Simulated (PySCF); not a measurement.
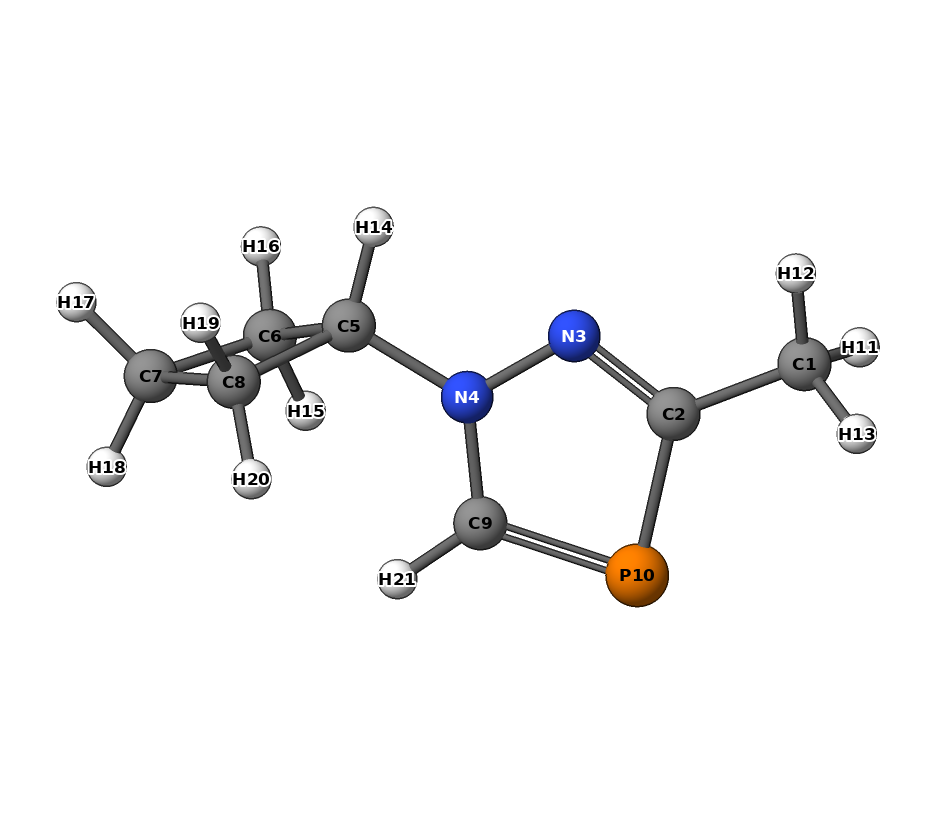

The questions are on ESP-fitted charges. Computed geometry: GFN2-xTB optimisation. No frequency run is at hand to confirm it as a minimum. Level of theory: PBE0/pcSseg-1, gas phase (PySCF 2.14.0).

**Which atom carries the highest charge (most positive or least negative)?**

C2 (0.53 e).

**And the lowest?**

N3 (−0.55 e).

List the ESP-fitted charges.

```
atom  value (e)
  C1      −0.53
  C2       0.53
  N3      −0.55
  N4       0.09
  C5       0.30
  C6      −0.10
  C7      −0.17
  C8      −0.09
  C9      −0.22
 P10      −0.26
 H11       0.15
 H12       0.15
 H13       0.15
 H14       0.03
 H15       0.03
 H16       0.05
 H17       0.07
 H18       0.06
 H19       0.04
 H20       0.02
 H21       0.24
```

The geometry is semi-empirical. Around P such bond lengths and angles can be off by a tenth of an ångström or more and by several degrees, and values that hang on the shape move with them.

Time and hardware: the PBE0/pcSseg-1 NMR shielding run behind this (21 atoms in its input) took 2.6 min on one thread (processor not recorded).
